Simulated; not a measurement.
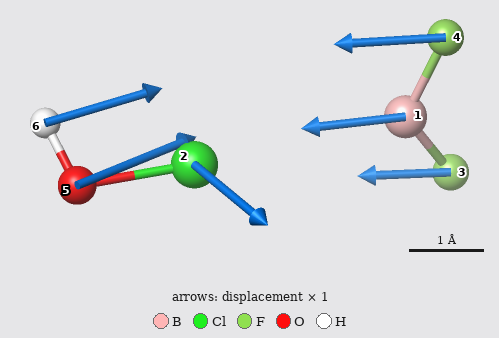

This is a relaxation of BHOClF2 (multiplicity 2). The starting structure is drawn; blue arrows show the displacements, at their true length. The two geometries are superimposed by the best rigid fit.

Style: ball-and-stick. Shown from a free direction.

The run was meant to prepare an end point of a later path (reaction) calculation, from a guessed geometry; whether the relaxed structure still is that end point isn't judged here.

Level of theory: UKS PBE-D4/def2-SVP. Set-up: collinear spin; force threshold 0.03 eV/Å; at most 50 steps.

> Describe the change and its energy.

The energy falls by 4.351 eV in 31 accepted moves (34 points after the start). Largest force component: 2.4 eV/Å at the start, 0.024 eV/Å at the end. The line search rejected the trial steps at points 12, 18, 30 of the run, counted from 0. O5 moves most after the best rigid fit: 2.10 Å. By element the largest moves are O 2.10 Å, H 1.72 Å, Cl 1.66 Å, F 1.55 Å, B 1.45 Å. Near-neighbour distances that change, for instance: B1–O5 4.710 → 1.453 Å, B1–Cl2 3.051 → 2.128 Å, Cl2–O5 1.661 → 2.408 Å, B1–F4 1.315 → 1.346 Å. New bonds form, among them: B1–Cl2 (3.05 → 2.13 Å), B1–O5 (4.71 → 1.45 Å). Bonds break, among them: Cl2–O5 (1.66 → 2.41 Å). Bond angles that change, for instance: F3–B1–F4 122.4° → 119.0°.

Limits of the set-up: the start holds two separate molecules, 3.1 Å apart at their closest, whose relative position is a soft coordinate.

The PBE-D4/def2-SVP relaxation behind this (6 atoms in its input) needed 94 s of wall time on 2 threads of Arm Neoverse V1, with a peak memory of 0.2 GiB. Command: `dft run input.yaml --threads 2 --pin off --max-ram 3072MiB --backend cpu --events-out ev --progress --plain --runs-dir out`. The host was shared with other jobs. The program was a development build.
